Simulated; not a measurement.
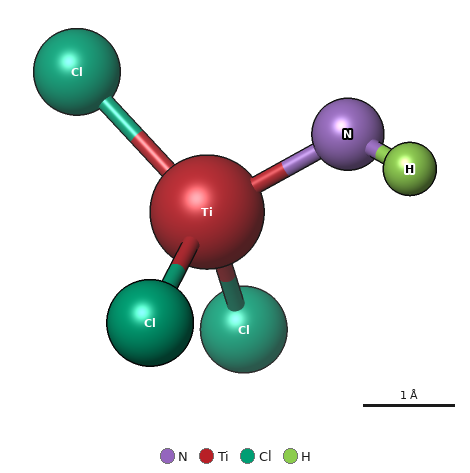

**Figure 1.** The starting structure (ball-and-stick view, seen at a tilt). Sticks mark near contacts. Bond lengths as drawn: Cl–Ti 2.18 to 2.19 Å, H–N 1.01 Å and N–Ti 1.84 Å.

Geometry relaxation of TiNHCl$_{3}$

- system: TiNHCl$_{3}$, multiplicity 2
- method: r2SCAN/def2-SVP, UKS

Figures and captions count atoms from 1; the log counts them from 0 in places.

**Output**
```
The last accepted step is kept in runs//last_step.txt (removed where the run ends without a failure and the disk answers)
Functional definition: r2SCAN
  name "r2SCAN"
  parameter k0 = 0.174
  parameter k1 = 0.065
  parameter a1 = 4.9479
  exchange = r2scan_x(k0 = k0, k1 = k1, a1 = a1)
  correlation = r2scan_c
1195 factors; their error is unknown
mean field evaluation 1: about -62157.5463 eV, gradient 5.4e1 eV
mean field evaluation 2: about -61963.8586 eV, gradient 1.5e2 eV
mean field evaluation 4: about -62117.0137 eV, gradient 1.3e2 eV
mean field evaluation 8: about -62174.6349 eV, gradient 1.3e0 eV
mean field evaluation 16: about -62174.5875 eV, gradient 4.6e-2 eV
mean field evaluation 32: about -62174.5877 eV, gradient 8.8e-5 eV
mean field -62174.58768239 eV, -2284.8739538788 hartree, gradient 9.4e-6 eV, S^2 0.760250; 3 other end points of the search recorded, 0 dependent functions left out
the calculation of the forces begins
reference -62174.58773696 eV, -2284.8739558841 hartree; 41, 40 occupied and 63, 64 virtual orbitals, 1195 factors
relax step   1: F+E_penalty+E_count = -62174.58768239 eV  Δ(F+E_penalty+E_count) = +0.000e0 eV  max|allowed force component| = 7.392e-1 eV/Å  Δτ_max = 0.0000 Å  (114 SCF iters, accepted)
these checks for a lower state are left out or cut short: starts, cluster_reference, orbital_swaps, neighbouring_geometries, increment
1195 factors; their error is unknown
mean field -62174.63465965 eV, -2284.8756802611 hartree, gradient 2.1e-5 eV, S^2 0.761252; 0 other end points of the search recorded, 0 dependent functions left out
[... from here on the field's lines of each further geometry are left out, up to the last ...]
relax step   2: F+E_penalty+E_count = -62174.63465965 eV  Δ(F+E_penalty+E_count) = -4.698e-2 eV  max|allowed force component| = 1.404e-1 eV/Å  Δτ_max = 0.0872 Å  (75 SCF iters, accepted)
relax step   3: F+E_penalty+E_count = -62174.64294232 eV  Δ(F+E_penalty+E_count) = -8.283e-3 eV  max|allowed force component| = 2.332e-1 eV/Å  Δτ_max = 0.0375 Å  (66 SCF iters, accepted)
relax step   4: F+E_penalty+E_count = -62174.64962249 eV  Δ(F+E_penalty+E_count) = -6.680e-3 eV  max|allowed force component| = 2.374e-1 eV/Å  Δτ_max = 0.0408 Å  (66 SCF iters, accepted)
relax step   5: F+E_penalty+E_count = -62174.66731316 eV  Δ(F+E_penalty+E_count) = -1.769e-2 eV  max|allowed force component| = 7.018e-2 eV/Å  Δτ_max = 0.1160 Å  (114 SCF iters, accepted)
relax step   6: F+E_penalty+E_count = -62174.67336552 eV  Δ(F+E_penalty+E_count) = -6.052e-3 eV  max|allowed force component| = 1.820e-1 eV/Å  Δτ_max = 0.0773 Å  (110 SCF iters, accepted)
relax step   7: F+E_penalty+E_count = -62174.67511506 eV  Δ(F+E_penalty+E_count) = -1.750e-3 eV  max|allowed force component| = 5.128e-1 eV/Å  Δτ_max = 0.0870 Å  (111 SCF iters, accepted)
relax step   8: F+E_penalty+E_count = -62174.68171725 eV  Δ(F+E_penalty+E_count) = -6.602e-3 eV  max|allowed force component| = 3.999e-1 eV/Å  Δτ_max = 0.1142 Å  (131 SCF iters, accepted)
relax step   9: F+E_penalty+E_count = -62174.68216020 eV  Δ(F+E_penalty+E_count) = -4.429e-4 eV  max|allowed force component| = 1.326e-1 eV/Å  Δτ_max = 0.0700 Å  (121 SCF iters, accepted)
relax step  10: F+E_penalty+E_count = -62174.68354720 eV  Δ(F+E_penalty+E_count) = -1.387e-3 eV  max|allowed force component| = 2.663e-1 eV/Å  Δτ_max = 0.0850 Å  (81 SCF iters, accepted)
relax step  11: F+E_penalty+E_count = -62174.68354745 eV  Δ(F+E_penalty+E_count) = -2.508e-7 eV  max|allowed force component| = 2.660e-1 eV/Å  Δτ_max = 0.0008 Å  (88 SCF iters, accepted)
relax step  12: F+E_penalty+E_count = -62174.68425871 eV  Δ(F+E_penalty+E_count) = -7.113e-4 eV  max|allowed force component| = 1.832e-1 eV/Å  Δτ_max = 0.0750 Å  (71 SCF iters, accepted)
relax step  13: F+E_penalty+E_count = -62174.67731401 eV  Δ(F+E_penalty+E_count) = +6.945e-3 eV  max|allowed force component| = 1.951e-1 eV/Å  Δτ_max = 0.0766 Å  (73 SCF iters, rejected (line search))
relax step  14: F+E_penalty+E_count = -62174.68537787 eV  Δ(F+E_penalty+E_count) = -1.119e-3 eV  max|allowed force component| = 4.955e-2 eV/Å  Δτ_max = 0.0376 Å  (70 SCF iters, accepted)
relax step  15: F+E_penalty+E_count = -62174.68633512 eV  Δ(F+E_penalty+E_count) = -9.572e-4 eV  max|allowed force component| = 4.986e-2 eV/Å  Δτ_max = 0.0555 Å  (117 SCF iters, accepted)
relax step  16: F+E_penalty+E_count = -62174.68672742 eV  Δ(F+E_penalty+E_count) = -3.923e-4 eV  max|allowed force component| = 1.609e-2 eV/Å  Δτ_max = 0.0125 Å  (119 SCF iters, accepted)
the calculation of the forces begins
reference -62174.68682941 eV, -2284.8775974643 hartree; 41, 40 occupied and 63, 64 virtual orbitals, 1195 factors
relax step  17: F+E_penalty+E_count = -62174.68677658 eV  Δ(F+E_penalty+E_count) = -4.915e-5 eV  max|allowed force component| = 7.191e-3 eV/Å  Δτ_max = 0.0053 Å  (65 SCF iters, accepted)
1195 factors; their error is unknown
mean field evaluation 384: about -62174.7438 eV, gradient 4.2e-1 eV
mean field evaluation 416: about -62169.9082 eV, gradient 2.0e1 eV
```

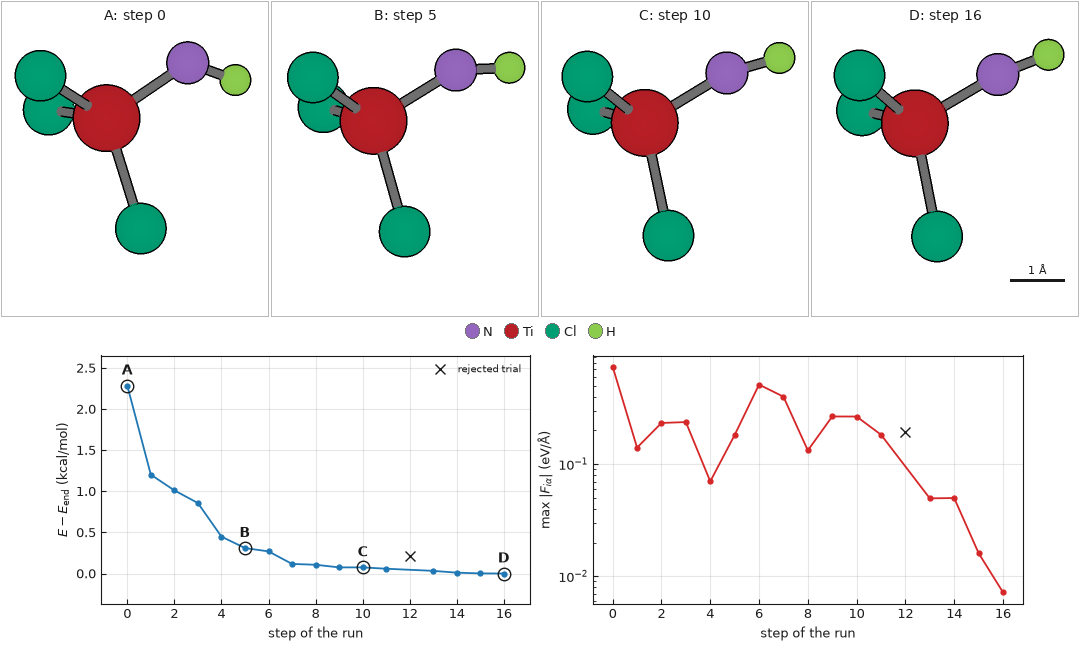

**Figure 2.** Frames of the relaxation (ball-and-stick view, seen at a tilt) above the curves, on which the letters mark them (the first geometry is step 0 here and step 1 in the log).

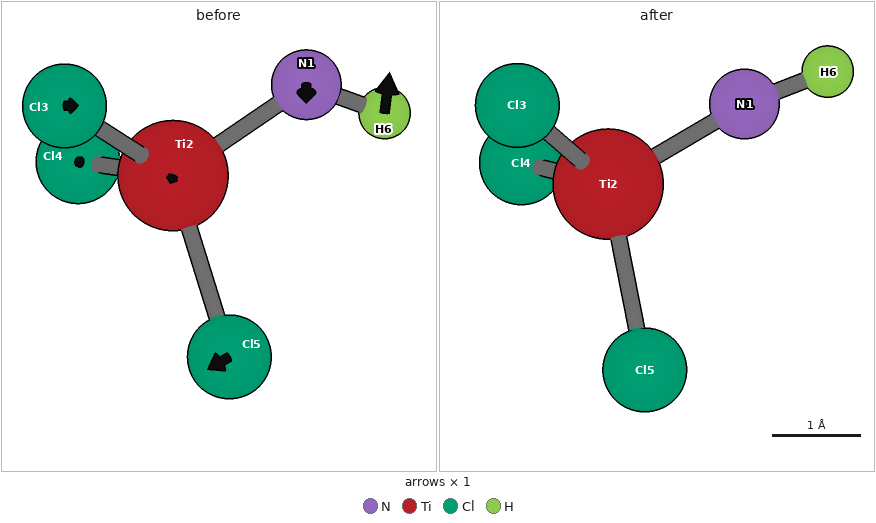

**Figure 3.** Before (left) and after (right) the relaxation, at one scale (ball-and-stick view, seen at a tilt). The black arrows give the displacements, at true length. After 16 geometry steps the energy has fallen by 2.29 kcal/mol. The largest force component goes from 0.74 to 0.0072 eV/Å. The line search rejected the trial step at point 12 (counted from 0) and went back. H6 moves most after the best rigid fit: 0.49 Å. By element the largest moves are H 0.49 Å, Cl 0.31 Å, N 0.26 Å, Ti 0.11 Å. Distances before and after: N1–Ti2 1.838 → 1.809 Å, N1–H6 1.012 → 1.024 Å, Ti2–Cl3 2.181 → 2.190 Å, Ti2–Cl4 2.192 → 2.186 Å. Among the angles that change: Ti2–N1–H6 124.2° → 170.9°, Cl3–Ti2–Cl4 109.6° → 115.7°, N1–Ti2–Cl4 109.3° → 103.8°. (Atoms are counted from 1 in the order of the input.)

```
mean field -62174.68677658 eV, -2284.8775955229 hartree, gradient 9.7e-6 eV, S^2 0.764197; 5 other end points of the search recorded, 0 dependent functions left out
the calculation of the forces begins
reference -62174.68682941 eV, -2284.8775974643 hartree; 41, 40 occupied and 63, 64 virtual orbitals, 1195 factors
Total energy: -62174.68682941 eV, -2284.8775974643 hartree
Atom 0 at    -0.707778     0.570344     0.563473 Å, force    -0.002487     0.007191     0.004732 eV/Å
Atom 1 at     0.442621    -0.259086    -0.559874 Å, force     0.000330    -0.000456     0.001345 eV/Å
Atom 2 at     1.891149    -1.305784     0.706512 Å, force    -0.004334     0.001888    -0.002255 eV/Å
Atom 3 at    -0.847960    -1.536270    -1.777425 Å, force     0.002280    -0.000943    -0.000706 eV/Å
Atom 4 at     1.479095     1.222397    -1.802936 Å, force    -0.000202    -0.001335    -0.000426 eV/Å
Atom 5 at    -1.334327     1.171298     1.105850 Å, force     0.004412    -0.006345    -0.002691 eV/Å
Dipole moment:    -0.372208     0.227288     0.317258 e Å
```

**Trajectory as extended XYZ (Å, eV, eV/Å), 17 frames, from step=1 to step=17**
```
6
Properties=species:S:1:pos:R:3:forces:R:3 step=1 energy=-62174.58768
N    -0.6764    0.4796    0.8131    0.1223  -0.4859   0.0923
Ti    0.4160   -0.2733   -0.4591    0.2358  -0.5306  -0.4211
Cl    1.9225   -1.4421    0.5997    0.1624   0.0441   0.0488
Cl   -0.7714   -1.5947   -1.7428   -0.0654   0.1668   0.1663
Cl    1.2323    1.3587   -1.6545    0.0834   0.0664   0.0440
H    -1.2002    1.3347    0.6792   -0.5386   0.7392   0.0696
6
Properties=species:S:1:pos:R:3:forces:R:3 step=2 energy=-62174.63466
N    -0.7361    0.4417    0.7622    0.0951   0.0369  -0.1404
Ti    0.4347   -0.2999   -0.4670   -0.0105  -0.1345  -0.0889
Cl    1.9967   -1.4113    0.5881   -0.0060   0.0421   0.0472
Cl   -0.8423   -1.5698   -1.7056    0.0078   0.0743   0.0468
Cl    1.2826    1.3507   -1.6212    0.0045  -0.0136   0.0146
H    -1.2127    1.3514    0.6791   -0.0909  -0.0051   0.1209
6
Properties=species:S:1:pos:R:3:forces:R:3 step=3 energy=-62174.64294
N    -0.7190    0.4363    0.7555    0.0187   0.1712  -0.2332
Ti    0.4424   -0.3064   -0.4842   -0.0291   0.0028   0.1154
Cl    2.0014   -1.3871    0.6093   -0.0124   0.0043  -0.0029
Cl   -0.8702   -1.5477   -1.7076   -0.0083   0.0022   0.0028
Cl    1.3061    1.3384   -1.6337   -0.0053  -0.0078   0.0016
H    -1.2379    1.3295    0.6962    0.0364  -0.1727   0.1162
6
Properties=species:S:1:pos:R:3:forces:R:3 step=4 energy=-62174.64962
N    -0.7100    0.4394    0.7361   -0.0122   0.2098  -0.2330
Ti    0.4530   -0.3081   -0.4945   -0.0910   0.0713   0.1941
Cl    2.0052   -1.3777    0.6206   -0.0020  -0.0162  -0.0136
Cl   -0.8862   -1.5338   -1.7029   -0.0053  -0.0290  -0.0209
Cl    1.3259    1.3294   -1.6459    0.0044   0.0015  -0.0149
H    -1.2651    1.3137    0.7222    0.1062  -0.2374   0.0882
6
Properties=species:S:1:pos:R:3:forces:R:3 step=5 energy=-62174.66731
N    -0.6838    0.5078    0.6819    0.0071  -0.0357  -0.0389
Ti    0.4621   -0.2953   -0.4926   -0.0473  -0.0099  -0.0702
Cl    1.9977   -1.4038    0.6112    0.0275  -0.0001   0.0311
Cl   -0.8656   -1.5431   -1.6973    0.0034   0.0125   0.0325
Cl    1.3533    1.3124   -1.6727    0.0501   0.0084  -0.0166
H    -1.3410    1.2849    0.8051   -0.0409   0.0248   0.0621
6
Properties=species:S:1:pos:R:3:forces:R:3 step=6 energy=-62174.67337
N    -0.7042    0.4975    0.6327   -0.1345   0.1820   0.0973
Ti    0.4601   -0.2952   -0.5159   -0.0249  -0.0256  -0.0030
Cl    1.9837   -1.3740    0.6355    0.0131   0.0066   0.0200
Cl   -0.8673   -1.5514   -1.7083   -0.0123  -0.0190  -0.0359
Cl    1.3747    1.3044   -1.6889    0.0656   0.0244  -0.0655
H    -1.3242    1.2815    0.8805    0.0930  -0.1684  -0.0130
6
Properties=species:S:1:pos:R:3:forces:R:3 step=7 energy=-62174.67511
N    -0.6985    0.5177    0.6186   -0.4863   0.5128   0.2303
Ti    0.4561   -0.2798   -0.5294    0.0573  -0.0530  -0.0146
Cl    1.9673   -1.3520    0.6480   -0.0140   0.0168  -0.0092
Cl   -0.8627   -1.5480   -1.7231    0.0005   0.0048  -0.0030
Cl    1.4189    1.2755   -1.7323    0.0143   0.0011  -0.0184
H    -1.3583    1.2495    0.9539    0.4282  -0.4825  -0.1851
6
Properties=species:S:1:pos:R:3:forces:R:3 step=8 energy=-62174.68172
N    -0.7165    0.5728    0.5692    0.3999  -0.3302  -0.2737
Ti    0.4574   -0.2705   -0.5430   -0.2747   0.1848   0.1282
Cl    1.9451   -1.3288    0.6709   -0.0142   0.0078   0.0049
Cl   -0.8539   -1.5470   -1.7389    0.0400   0.0149   0.0271
Cl    1.4543    1.2442   -1.7751    0.0198  -0.0266  -0.0013
H    -1.3636    1.1922    1.0525   -0.1707   0.1493   0.1147
6
Properties=species:S:1:pos:R:3:forces:R:3 step=9 energy=-62174.68216
N    -0.6824    0.5732    0.5859   -0.0750  -0.0096  -0.1326
Ti    0.4548   -0.2487   -0.5589    0.0104   0.0505   0.0841
Cl    1.9090   -1.2888    0.7026    0.0406  -0.0360  -0.0029
Cl   -0.8640   -1.5189   -1.7484   -0.0205  -0.0284  -0.0074
Cl    1.4882    1.2145   -1.8273   -0.0133   0.0102   0.0185
H    -1.3828    1.1316    1.0817    0.0577   0.0133   0.0403
6
Properties=species:S:1:pos:R:3:forces:R:3 step=10 energy=-62174.68355
N    -0.7208    0.5358    0.5771   -0.1645   0.2663   0.1907
Ti    0.4507   -0.2609   -0.5475    0.0235  -0.0748  -0.0365
Cl    1.9330   -1.3141    0.6768   -0.0088   0.0088   0.0135
Cl   -0.8532   -1.5443   -1.7406    0.0008  -0.0089  -0.0307
Cl    1.4603    1.2438   -1.7816   -0.0093   0.0136  -0.0054
H    -1.3473    1.2026    1.0515    0.1582  -0.2050  -0.1316
6
Properties=species:S:1:pos:R:3:forces:R:3 step=11 energy=-62174.68355
N    -0.7207    0.5360    0.5771   -0.1641   0.2660   0.1906
Ti    0.4507   -0.2610   -0.5474    0.0229  -0.0741  -0.0377
Cl    1.9325   -1.3148    0.6766   -0.0080   0.0082   0.0144
Cl   -0.8534   -1.5438   -1.7409    0.0007  -0.0088  -0.0306
Cl    1.4609    1.2436   -1.7813   -0.0095   0.0134  -0.0052
H    -1.3472    1.2029    1.0514    0.1580  -0.2048  -0.1315
6
Properties=species:S:1:pos:R:3:forces:R:3 step=12 energy=-62174.68426
N    -0.7253    0.5716    0.5491   -0.0419   0.1285   0.1607
Ti    0.4440   -0.2589   -0.5603   -0.0767   0.0386   0.0299
Cl    1.9084   -1.2953    0.6992   -0.0299   0.0205  -0.0032
Cl   -0.8372   -1.5564   -1.7651    0.0125   0.0029  -0.0070
Cl    1.4692    1.2283   -1.8070   -0.0054  -0.0146   0.0027
H    -1.3363    1.1735    1.1196    0.1414  -0.1759  -0.1832
6
Properties=species:S:1:pos:R:3:forces:R:3 step=13 energy=-62174.67731 accepted=F
N    -0.6672    0.5820    0.5980   -0.1284  -0.0682  -0.1951
Ti    0.4440   -0.2531   -0.5617    0.0715   0.0471   0.1415
Cl    1.8906   -1.2925    0.7053    0.0661  -0.0481   0.0029
Cl   -0.8493   -1.5288   -1.7692   -0.0688  -0.0426  -0.0192
Cl    1.4754    1.2129   -1.8205    0.0302   0.0488  -0.0319
H    -1.3707    1.1424    1.0837    0.0295   0.0630   0.1017
6
Properties=species:S:1:pos:R:3:forces:R:3 step=14 energy=-62174.68538
N    -0.7073    0.5550    0.5563   -0.0183   0.0495   0.0450
Ti    0.4498   -0.2656   -0.5635   -0.0234   0.0367   0.0215
Cl    1.9118   -1.2709    0.7227   -0.0109  -0.0223  -0.0164
Cl   -0.8646   -1.5308   -1.7690    0.0203  -0.0319  -0.0086
Cl    1.4686    1.2222   -1.8129    0.0030   0.0025  -0.0084
H    -1.3356    1.1530    1.1019    0.0292  -0.0345  -0.0331
6
Properties=species:S:1:pos:R:3:forces:R:3 step=15 energy=-62174.68633
N    -0.7032    0.5705    0.5707   -0.0324   0.0102  -0.0078
Ti    0.4444   -0.2556   -0.5575    0.0158  -0.0499   0.0057
Cl    1.8922   -1.3174    0.6995   -0.0038   0.0251  -0.0150
Cl   -0.8421   -1.5430   -1.7695    0.0018   0.0208   0.0072
Cl    1.4717    1.2310   -1.8016    0.0080  -0.0024   0.0013
H    -1.3402    1.1775    1.0939    0.0107  -0.0038   0.0086
6
Properties=species:S:1:pos:R:3:forces:R:3 step=16 energy=-62174.68673
N    -0.7091    0.5694    0.5648   -0.0083   0.0161   0.0109
Ti    0.4417   -0.2591   -0.5588    0.0133  -0.0088  -0.0019
Cl    1.8942   -1.3075    0.7026   -0.0114   0.0045  -0.0034
Cl   -0.8488   -1.5368   -1.7760    0.0029   0.0021   0.0010
Cl    1.4807    1.2225   -1.7997   -0.0055  -0.0013   0.0007
H    -1.3360    1.1744    1.1027    0.0091  -0.0125  -0.0072
6
Properties=species:S:1:pos:R:3:forces:R:3 step=17 energy=-62174.68678
N    -0.7078    0.5703    0.5635   -0.0025   0.0072   0.0047
Ti    0.4426   -0.2591   -0.5599    0.0003  -0.0005   0.0013
Cl    1.8911   -1.3058    0.7065   -0.0043   0.0019  -0.0023
Cl   -0.8480   -1.5363   -1.7774    0.0023  -0.0009  -0.0007
Cl    1.4791    1.2224   -1.8029   -0.0002  -0.0013  -0.0004
H    -1.3343    1.1713    1.1058    0.0044  -0.0063  -0.0027
```

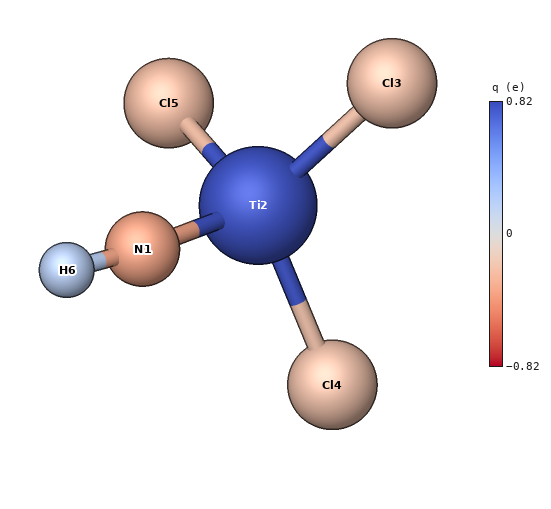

**Figure 4.** Mulliken charges, as the colour of each atom (ball-and-stick view, seen at a tilt; atoms are numbered from 1 in the order of the input). By element: N −0.34, Ti +0.78, Cl −0.22 to −0.19 and H +0.18 e.

This output came from the following input.

**Input file**
```yaml
crystal:
  periodic: [false, false, false]
  atoms:
    - {symbol: "N", position_ang: [-0.676400, 0.479600, 0.813100]}
    - {symbol: Ti, position_ang: [0.416000, -0.273300, -0.459100]}
    - {symbol: Cl, position_ang: [1.922500, -1.442100, 0.599700]}
    - {symbol: Cl, position_ang: [-0.771400, -1.594700, -1.742800]}
    - {symbol: Cl, position_ang: [1.232300, 1.358700, -1.654500]}
    - {symbol: H, position_ang: [-1.200200, 1.334700, 0.679200]}
basis:
  gaussian:
    orbitals: def2-SVP
magnetization:
  spin_polarized: true
  initial_magnetization: 1
hamiltonian:
  xc: {name: r2SCAN}
relax: {}
```

Run as:
```bash
dft run input.yaml --threads 1 --pin off --max-ram 3480MiB --events-out events.jsonl --progress --plain --runs-dir runs
```

**Key numbers**

| quantity | value |
| --- | --- |
| outcome | converged |
| total energy | −2284.877597 hartree |
| basis functions | 104 |
| largest force | 0.009 eV/Å |
| ⟨S²⟩ | 0.764 |
| SCF solution under orbital rotations | stable |
| dipole moment | 2.59 D |
| hardware | 1 thread of Arm Neoverse V1, 24 GiB of memory available, shared host |
| wall time | 22 min |
| peak memory | 0.35 GiB |
